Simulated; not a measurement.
# Band-structure calculation of NaGeCl$_{3}$

NaGeCl$_{3}$ (P4/mmm, 5 atoms in the cell), computed with DFT, PBE, plane waves, PAW, no spin polarisation.

The structure was built on a prototype by a generator; it need not be a known phase. The geometry comes from this level: r2SCAN (a point of a series of strains). It belongs to a series of runs on one base structure; here: epitaxial_xy strain +5.0%. Figures and captions count atoms from 1; the log counts them from 0 in places.

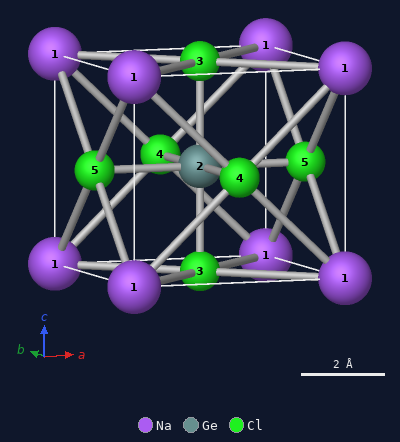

*The input geometry (ball-and-stick view of the cell of the calculation, seen slightly off an axis; atoms are numbered from 1 in the order of the input).*

Input file
```yaml
crystal:
  lattice:
    - [5.4504139687, 0.0, 0.0]
    - [0.0, 5.4504139687, 0.0]
    - [0.0, 0.0, 5.112341785]
  atoms:
    - { symbol: Na, position: [0.0, 0.0, 0.0] }
    - { symbol: Ge, position: [0.5, 0.5, 0.5] }
    - { symbol: Cl, position: [0.5, 0.5, 0.0] }
    - { symbol: Cl, position: [0.5, 0.0, 0.5] }
    - { symbol: Cl, position: [0.0, 0.5, 0.5] }
kpoints:
  mp_grid: { grid: [6, 6, 6] }
  band_path:
    path: [[0.0, 0.0, 0.0], [0.0, 0.5, 0.0], [0.5, 0.5, 0.0], [0.5, 0.5, 0.5]]
    npoints: 1
hamiltonian:
  xc: pbe
scf:
  occupations: { method: fermi_dirac, width: 0.02 }
  n_extra_bands: 5
output:
  forces: true
  stress: true
  eigenvalues: true
  write_density: true
  write_potential: true
  elf: true
  volumetric_format: npy
```

Machine: 4 threads of AMD EPYC (Zen 3), 189 GiB of memory available, shared host.

Launched with:
```bash
dft run input.yaml --threads 4 --pin off --max-ram 4608MiB --backend cpu --events-out ev --progress --plain --runs-dir out
```

Output
```
scf.n_extra_bands = 5 over 22 filled bands (N_el = 44.0): the run solves 27 bands
Engine: dft, x86_64-unknown-linux-gnu
Pseudopotentials: kind: paw
Pseudopotential: Na, paw, valence charge 9, recommended cutoff 420 eV (normal), Na.paw
Pseudopotential: Ge, paw, valence charge 14, recommended cutoff 420 eV (normal), Ge.paw
Pseudopotential: Cl, paw, valence charge 7, recommended cutoff 420 eV (normal), Cl.paw
Functional definition: PBE
  parameter kappa = 0.804
  parameter beta = 0.06672455060314922
  exchange = pbe_x(kappa = kappa, mu = beta*pi^2/3)
  correlation = pbe_c(beta = beta)
Crystal: 5 atoms, lattice volume = 151.872 Å³
Basis set: ecut = 420 eV, 2973 PW (Γ), exchange–correlation on 80×80×72 points (8 copies of the dense FFT grid, shifted against one another)
Bands: 27, of which v1, the nominal top of the filled ones, is band 22 counted from 1 (21 counted from 0)
Symmetry: 16 space group operations
Space group: P4/mmm (ITA 123), of the structure as read, at distance tolerance 5.3e-5 Å
k-points: 40 of 216
Non-local potential: Na, projectors of the file, l = 0: 3, l = 1: 2, l = 2: 1
Non-local potential: Ge, projectors of the file, l = 0: 2, l = 1: 2, l = 2: 3, l = 3: 1
Non-local potential: Cl, projectors of the file, l = 0: 2, l = 1: 2, l = 2: 2
PAW form: soft (Blöchl's): semilocal exchange-correlation on the pseudo side does not see the compensation charge
PAW one-centre angular grid: Na, 110 points (default); XC on 64 Gauss nodes
PAW one-centre angular grid: Ge, 590 points (default); XC on 64 Gauss nodes
PAW one-centre angular grid: Cl, 110 points (default); XC on 64 Gauss nodes
Initial density: superposition of atomic densities (neutral atoms: chi_scale 0, normalization atom), corrected by the library's trained network
Initial wavefunctions: pseudopotential atomic-orbital guess
Functional: x = pbe(κ = 0.804, μ = 0.2195149727645171), c = pbe(β = 0.06672455060314922)
SCF iter   1: F=—  HF=-9025.180148 eV  |F-HF|=—  |Δ(HF+E_count)|=         —  Δρ=1.98e-3  dr2=1.12e-2  ethr=1.77e-3  ⟨swp⟩=6.7  Hψ=4704  notcnv=0
preconditioner: auto → Resta (q_TF=auto, 2.219 Å⁻¹)  ε∞=3.3  [insulator: Δε(μ)=0.921 eV  Ē_g=10.059 eV  σ=0.020 eV  W_gap=1.00  n_scr=26 (ndim 8)  ℏωp=15.4 eV  f_vac=0.216  D(μ)=0.00/eV (n_scr^D=0)  ε∞_Penn≈3.3]
SCF iter   2: F=—  HF=-9025.175332 eV  |F-HF|=—  |Δ(HF+E_count)|=   4.82e-3  Δρ=8.54e-4  dr2=1.71e-3  ethr=2.54e-5  ⟨swp⟩=2.7  Hψ=2098  notcnv=0  defer=39
SCF iter   3: F=—  HF=-9025.174919 eV  |F-HF|=—  |Δ(HF+E_count)|=   4.13e-4  Δρ=2.20e-4  dr2=2.01e-4  ethr=3.88e-6  ⟨swp⟩=2.0  Hψ=1543  notcnv=0  defer=39
SCF iter   4: F=—  HF=-9025.174893 eV  |F-HF|=—  |Δ(HF+E_count)|=   2.64e-5  Δρ=6.85e-5  dr2=1.61e-5  ethr=4.56e-7  ⟨swp⟩=2.0  Hψ=1458  notcnv=0  defer=39
SCF iter   5: F=—  HF=-9025.174883 eV  |F-HF|=—  |Δ(HF+E_count)|=   9.76e-6  Δρ=2.54e-5  dr2=1.85e-6  ethr=3.65e-8  ⟨swp⟩=2.1  Hψ=1721  notcnv=0  defer=39
SCF iter   6: F=—  HF=-9025.174882 eV  |F-HF|=—  |Δ(HF+E_count)|=   3.70e-7  Δρ=9.52e-6  dr2=1.62e-7  ethr=4.20e-9  ⟨swp⟩=2.0  Hψ=1916  notcnv=0  defer=39
SCF iter   7: F=-9025.174882 eV  HF=-9025.174882 eV  |F-HF|=2.20e-8  |Δ(HF+E_count)|=   2.23e-8  Δρ=4.72e-6  dr2=2.28e-8  ethr=2.27e-10  ⟨swp⟩=12.2  Hψ=7623  notcnv=0
SCF 1 converged in 7 iterations: F = -9025.174882 eV  dr2 = 2.28e-8
  greatest PAW one-centre occupation: 0.999 electrons in one spin orbital (limit 2), on the Na atom at site 0 (counted from 0), in its partial waves of l = 0
```

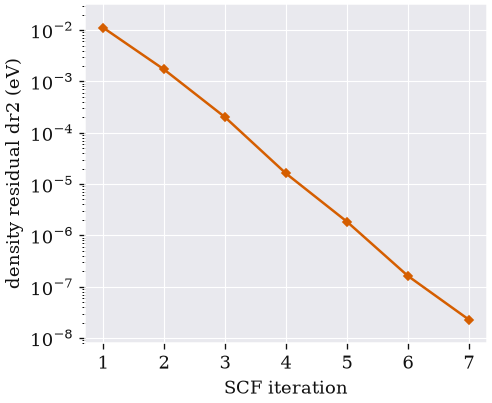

*Convergence of the self-consistent field: density residual dr2 against the SCF iteration.*

The residual falls at every step.

```
NSCF: frozen V_eff on 4 k-points
SCF converged after 7 iterations
Free energy (F): -9025.174882 eV
Harris-Foulkes:  -9025.174882 eV  (|F-HF|=2.20e-8)
Internal energy: -9025.174882 eV  (E = F + TS)
E sigma→0 (E₀):  -9025.174882 eV
Fermi energy:    3.314115 eV
--- Per-component energies (eV) ---
  E_band       = -552.711745
  E_kinetic    = 709.172181
  E_local      = -5255.966876  (includes V_loc(G=0)·N_el)
  E_nonlocal   = 611.861687
  E_hartree    = 2094.823098
  E_xc         = -434.349570
  E_vxc        = -478.186522  (∫ρ·V_xc dr)
  E_paw        = -4253.076613  (= ΣΔE_a)
  E_vpaw       = -329.243568  (= ΣTr[D̂ρ^β])
  E_aug_tail   = 0.000552  (compensation charges beyond the density's cutoff)
  E_ewald      = -2497.639341
  E_smearing   = -0.000000  (= −TS)
  E_closure    = 0.000000  (closes the sum)
  Σ components = -9025.174882   (vs F -9025.174882, Δ=0.00e0)
--- Forces (eV/Å), atoms counted from 1 ---
  atom   1  Na    -0.00000000     0.00000000     0.00000000
  atom   2  Ge    -0.00000000     0.00000000     0.00000000
  atom   3  Cl     0.00000000     0.00000000     0.00000000
  atom   4  Cl    -0.00000000    -0.00000000     0.00000000
  atom   5  Cl     0.00000000    -0.00000000     0.00000000
  max |Σ_I F_I| component: 4.93e-30 eV/Å
--- Stress (GPa, compression-positive) ---
       -2.163973       0.000000       0.000000
        0.000000      -2.163973       0.000000
        0.000000       0.000000       0.530925
  P = ⅓ Tr σ = -1.2657 GPa (-12.657 kbar)
--- Band table (eV; the first three rows and the last of 40) ---
  k-point 0: bands = ["-50.5532", "-22.4525", "-22.4525", "-22.4514", "-22.4398", "-22.4365", "-22.4348", "-22.4245", "-22.4245", "-12.8498", "-12.0397", "-11.9446", "-3.8007", "-2.8180", "-2.3603", "-2.3603", "-0.0114", "-0.0114", "0.0718", "0.0875", "0.0875", "0.0959", "4.5538", "7.8994", "7.8994", "8.7686", "8.7708"]
  k-point 1: bands = ["-50.5532", "-22.4525", "-22.4525", "-22.4515", "-22.4398", "-22.4357", "-22.4348", "-22.4246", "-22.4246", "-12.7964", "-12.0914", "-11.9430", "-4.5043", "-2.3034", "-2.3034", "-1.8384", "-0.0920", "-0.0920", "0.0517", "0.0546", "0.0702", "0.0702", "4.8272", "7.6653", "7.6653", "8.0713", "8.5315"]
  k-point 2: bands = ["-50.5532", "-22.4525", "-22.4525", "-22.4517", "-22.4398", "-22.4348", "-22.4340", "-22.4246", "-22.4246", "-12.6503", "-12.2347", "-11.9400", "-5.1563", "-2.1737", "-2.1737", "-0.8150", "-0.3016", "-0.3016", "-0.0336", "0.0705", "0.0705", "0.4466", "5.5200", "6.1298", "7.4145", "7.4145", "7.6990"]
  k-point 39: bands = ["-50.5532", "-22.4526", "-22.4526", "-22.4517", "-22.4380", "-22.4349", "-22.4325", "-22.4247", "-22.4247", "-12.4765", "-12.1265", "-12.1265", "-6.6412", "-1.1355", "-1.1355", "-0.9470", "-0.4432", "-0.3196", "0.5068", "0.5485", "0.5485", "2.8798", "3.7625", "3.7625", "4.2661", "5.5234", "9.3533"]
```

File bands.tsv
```
# k_distance	band_0	band_1	band_2	band_3	band_4	band_5	band_6	band_7	band_8	band_9	band_10	band_11	band_12	band_13	band_14	band_15	band_16	band_17	band_18	band_19	band_20	band_21	band_22	band_23	band_24	band_25	band_26
# fermi_ev = 3.314115
# lock_threshold_ev = 1e-6
# [0, 0, 0] at k_distance = 0.000000
# [0, 0.5, 0] at k_distance = 0.576395
# [0.5, 0.5, 0] at k_distance = 1.152790
# [0.5, 0.5, 0.5] at k_distance = 1.767302
# levels_relative_to = fermi_ev
# free_energy_ev = -9025.174882
# largest_residual_norms_ev = 7.902e-4 6.798e-4 7.355e-4 7.428e-4 5.962e-4 5.436e-4 5.230e-4 5.244e-4 5.749e-4 5.839e-4 6.960e-4 8.000e-4 1.941e-3 1.918e-3 1.617e-3 1.944e-3 1.604e-3 2.121e-3 1.884e-3 2.008e-3 1.657e-3 1.789e-3 6.078e-4 1.618e-3 8.792e-4 1.001e-3 1.544e-3
0.000000	-53.867352	-25.766620	-25.766620	-25.765518	-25.753935	-25.750652	-25.748949	-25.738649	-25.738649	-16.163912	-15.353837	-15.258680	-7.114802	-6.132089	-5.674367	-5.674367	-3.325558	-3.325558	-3.242314	-3.226649	-3.226649	-3.218248	1.239703	4.585293	4.585293	5.454478	5.456663
0.576395	-53.867351	-25.766775	-25.766632	-25.765509	-25.753122	-25.750263	-25.748978	-25.738677	-25.738645	-16.015910	-15.454280	-15.315199	-8.081710	-6.030832	-5.534017	-4.197073	-3.539928	-3.464224	-3.427046	-3.273798	-3.221334	-2.567426	1.484554	2.606966	3.736241	4.204906	5.398412
1.152790	-53.867350	-25.766747	-25.766747	-25.765489	-25.752127	-25.750069	-25.749046	-25.738691	-25.738691	-15.875253	-15.449195	-15.449195	-8.815286	-5.928372	-4.350177	-3.922364	-3.922364	-3.646359	-3.449201	-3.449201	-2.818718	-1.689337	1.126026	1.126026	3.073220	4.797805	4.797805
1.767302	-53.867348	-25.766726	-25.766726	-25.765826	-25.752126	-25.749004	-25.746657	-25.738811	-25.738811	-15.790650	-15.440575	-15.440575	-9.955299	-4.449575	-4.449575	-4.261088	-3.757270	-3.633758	-2.807309	-2.765608	-2.765608	-0.434343	0.448371	0.448371	0.952003	2.209325	6.039228
```

File rho_z.tsv
```
# z_ang	rho[e/angstrom^3]
# format = dft-planar-average/11
# lattice	5.450413969	0.000000000	0.000000000
# lattice	0.000000000	5.450413969	0.000000000
# lattice	0.000000000	0.000000000	5.112341785
# sites	5
# site	11	0.000000000	0.000000000	0.000000000
# site	32	2.725206984	2.725206984	2.556170892
# site	17	2.725206984	2.725206984	0.000000000
# site	17	2.725206984	0.000000000	2.556170892
# site	17	0.000000000	2.725206984	2.556170892
0.000000	5.426334e-1
0.142009	4.998960e-1
0.284019	3.905344e-1
0.426028	2.628606e-1
0.568038	1.644138e-1
0.710047	1.078026e-1
0.852057	7.691487e-2
0.994066	6.056910e-2
1.136076	5.588516e-2
1.278085	6.169024e-2
1.420095	7.871738e-2
1.562104	1.094302e-1
1.704114	1.574503e-1
1.846123	2.273259e-1
1.988133	3.210936e-1
2.130142	4.449416e-1
2.272152	6.214924e-1
2.414161	8.329359e-1
2.556171	9.392670e-1
2.698180	8.329359e-1
2.840190	6.214924e-1
2.982199	4.449416e-1
3.124209	3.210936e-1
3.266218	2.273259e-1
3.408228	1.574503e-1
3.550237	1.094302e-1
3.692247	7.871738e-2
3.834256	6.169024e-2
3.976266	5.588516e-2
4.118275	6.056910e-2
4.260285	7.691487e-2
4.402294	1.078026e-1
4.544304	1.644138e-1
4.686313	2.628606e-1
4.828323	3.905344e-1
4.970332	4.998960e-1
```

File v_z.tsv
```
# z_ang	v_es[eV]	v_tot[eV]
# format = dft-planar-average/11
# xc	pbe
# density_cutoff_ev	1680
# datasets	Na=:simpson_from_first_knot:soft	Ge=:simpson_from_first_knot:soft	Cl=:simpson_from_first_knot:soft
# lattice	5.450413969	0.000000000	0.000000000
# lattice	0.000000000	5.450413969	0.000000000
# lattice	0.000000000	0.000000000	5.112341785
# sites	5
# site	11	0.000000000	0.000000000	0.000000000
# site	32	2.725206984	2.725206984	2.556170892
# site	17	2.725206984	2.725206984	0.000000000
# site	17	2.725206984	0.000000000	2.556170892
# site	17	0.000000000	2.725206984	2.556170892
0.000000	-7.936080e-1	-8.136912e0
0.142009	-4.559720e-1	-7.641591e0
0.284019	4.750358e-1	-6.441635e0
0.426028	1.783862e0	-4.810685e0
0.568038	3.170671e0	-3.009168e0
0.710047	4.355560e0	-1.424205e0
0.852057	5.174246e0	-3.002967e-1
0.994066	5.640669e0	3.082533e-1
1.136076	5.867836e0	5.041698e-1
1.278085	5.888783e0	2.460292e-1
1.420095	5.680527e0	-4.030540e-1
1.562104	5.176919e0	-1.506553e0
1.704114	4.197705e0	-3.269650e0
1.846123	2.549853e0	-5.728147e0
1.988133	4.809911e-1	-8.587740e0
2.130142	-1.542202e0	-1.133130e1
2.272152	-3.196485e0	-1.356189e1
2.414161	-4.280916e0	-1.501967e1
2.556171	-4.661676e0	-1.552765e1
2.698180	-4.280916e0	-1.501967e1
2.840190	-3.196485e0	-1.356189e1
2.982199	-1.542202e0	-1.133130e1
3.124209	4.809911e-1	-8.587740e0
3.266218	2.549853e0	-5.728147e0
3.408228	4.197705e0	-3.269650e0
3.550237	5.176919e0	-1.506553e0
3.692247	5.680527e0	-4.030540e-1
3.834256	5.888783e0	2.460292e-1
3.976266	5.867836e0	5.041698e-1
4.118275	5.640669e0	3.082533e-1
4.260285	5.174246e0	-3.002967e-1
4.402294	4.355560e0	-1.424205e0
4.544304	3.170671e0	-3.009168e0
4.686313	1.783862e0	-4.810685e0
4.828323	4.750358e-1	-6.441635e0
4.970332	-4.559720e-1	-7.641591e0
```

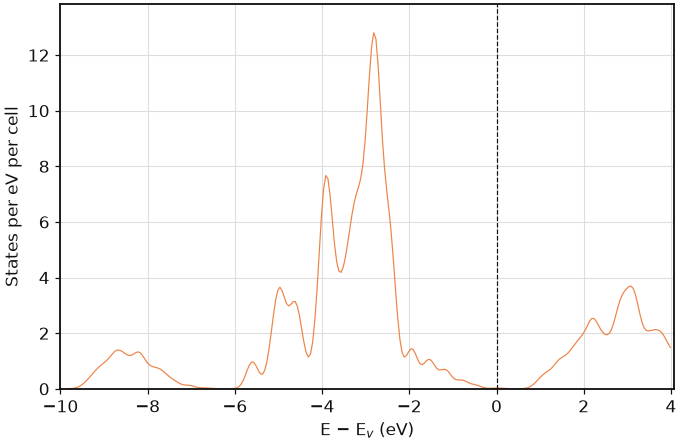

*Density of states (the curve is built from the levels of the k mesh with Gaussians 0.3 eV wide, which also blur the band edges), with energies from the valence-band top.*

There is a gap of 0.88 eV on the k-point mesh. Small ripples come from the finite k-point mesh.

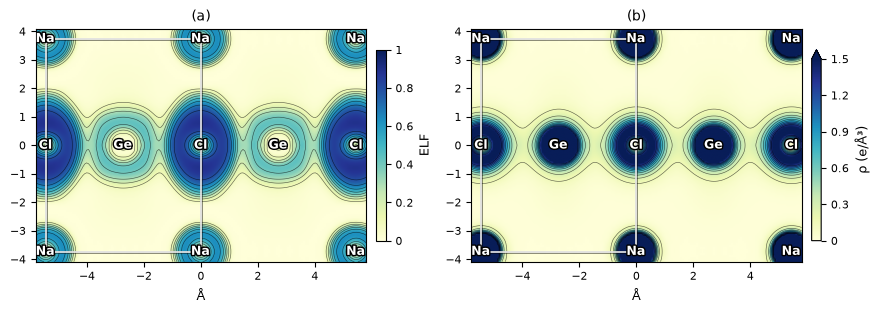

*(a) ELF; (b) valence electron density on the (011) plane of the conventional cell.*

Ge–Cl (2.73 Å): ρ at the midpoint is about 0.28 e/Å³, with its minimum of 0.24 e/Å³ about 1.2 Å from Ge; the ELF peaks at about 0.85 in the valence shell of Cl, 0.7 Å from its nucleus, and drops to about 0.30 between the two atoms. Away from the nuclei the density in this plane falls to 0.003 e/Å³ at its lowest. The strong features right at Na lie inside the PAW spheres (semicore, d or f shells) and say nothing about bonding. Core electrons are frozen (PAW), so the fields are smoothed inside the atomic spheres.

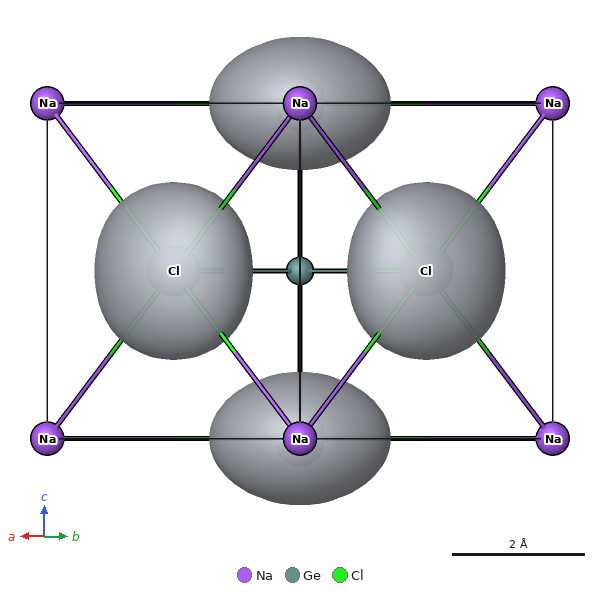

*Isosurface of the electron localisation function at 0.7 (grey), seen along [110]. Only the valence region is drawn (cores and ρ < 0.01 e/Å³ removed). Sticks mark near contacts. The outline is the cell set on symmetry axes.*

Profiles from the grid: Ge–Cl (2.56 Å): the ELF peaks at about 0.85 in the valence shell of Cl, 0.8 Å from its nucleus, and drops to about 0.30 between the two atoms.

Summary

| quantity | value |
| --- | --- |
| outcome | converged |
| space group (tolerance 0.01 Å) | P4/mmm (123) |
| electrons treated | 44 |
| free energy | −9025.1749 eV |
| Fermi energy | 3.314 eV |
| gap on the k-point mesh | 0.88 eV |
| pressure | −1.27 GPa |
| largest force (length of the vector) | under 0.001 eV/Å |
| wall time | 6 s (CPU time 20 s) |
| peak memory | 0.54 GiB |
